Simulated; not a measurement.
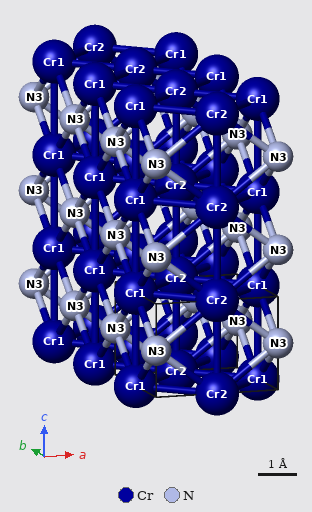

Crystalline Cr₂N (a generated structure, set up in P4/mmm), before the relaxation. A ball-and-stick model of the cell of the calculation, repeated 1 × 3 × 3 with one cell outlined, seen slightly off an axis.

The calculation used an electronic-structure code, DFT PBE, scalar-relativistic, plane waves, PAW.

Input file:
```yaml
crystal:
  lattice:
    - [3.4042767523, 0.0, 0.0]
    - [0.0, 3.4042767523, 0.0]
    - [0.0, 0.0, 2.5137961708]
  atoms:
    - { symbol: Cr, position: [0.0, 0.5, 0.0], spin: 0.56 }
    - { symbol: Cr, position: [0.5, 0.0, 0.0], spin: 0.56 }
    - { symbol: "N", position: [0.0, 0.0, 0.5] }
basis:
  ecutwfc: 420
kpoints:
  mp_grid: { grid: [14, 14, 18] }
hamiltonian:
  xc: pbe
scf:
  occupations: { method: gaussian, width: 0.1 }
output:
  forces: true
  stress: true
  eigenvalues: true
  populations: true
magnetization:
  spin_polarized: true
relax:
  adjacent_minimum: "off"
  f_tol: 0.01
  max_steps: 80
  cell: { stress_tol: 0.05 }
```

Launched with:
```bash
dft run input.yaml --threads 1 --pin off --max-ram 2560MiB --backend cpu --events-out ev --progress --plain --runs-dir out
```

### What does the optimiser find from here?

The energy falls by 5.0 meV per cell of the calculation in 2 accepted moves (3 points after the start). All forces vanish by symmetry, so only the cell relaxes. Pressure: 1.92 GPa at the start and 0.03 GPa at the end. The SCF was repeated once at an unchanged geometry on a basis and grid sized afresh for the cell, which shifted the energy by 0.8 meV per cell of the calculation at most. The atoms keep their places relative to the cell (all moves are under 0.005 Å). The volume changes by +0.9 %, with a = b 3.404 → 3.401 Å (−0.1 %), c 2.514 → 2.542 Å (+1.1 %). Among the contacts that change: Cr1–Cr1 2.514 → 2.542 Å, Cr1–N3 2.116 → 2.123 Å. The space group stays P4/mmm (No. 123). The run may lie on a higher electronic state than the lowest, so the end point isn't shown to be the ground-state structure.

Final geometry:

```
CELL_PARAMETERS angstrom
3.40056 0.00000 0.00000
0.00000 3.40056 0.00000
0.00000 0.00000 2.54229
ATOMIC_POSITIONS crystal
Cr 0.00000 0.50000 0.00000
Cr 0.50000 0.00000 0.00000
N 0.00000 0.00000 0.50000
```

The end point in the same view:

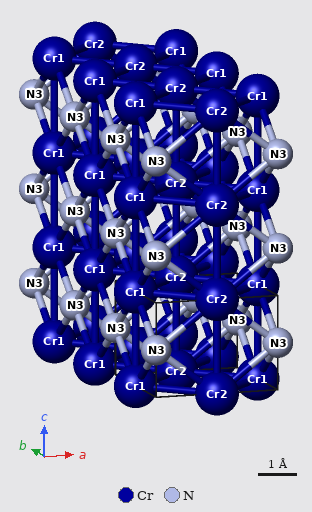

Timing: the PBE cell relaxation behind this (3 atoms in its input) took 2.5 min (wall time) on one thread of Intel Xeon at 2.7 GHz, with a peak memory of 0.67 GiB. The host was shared, and the program was a development build.
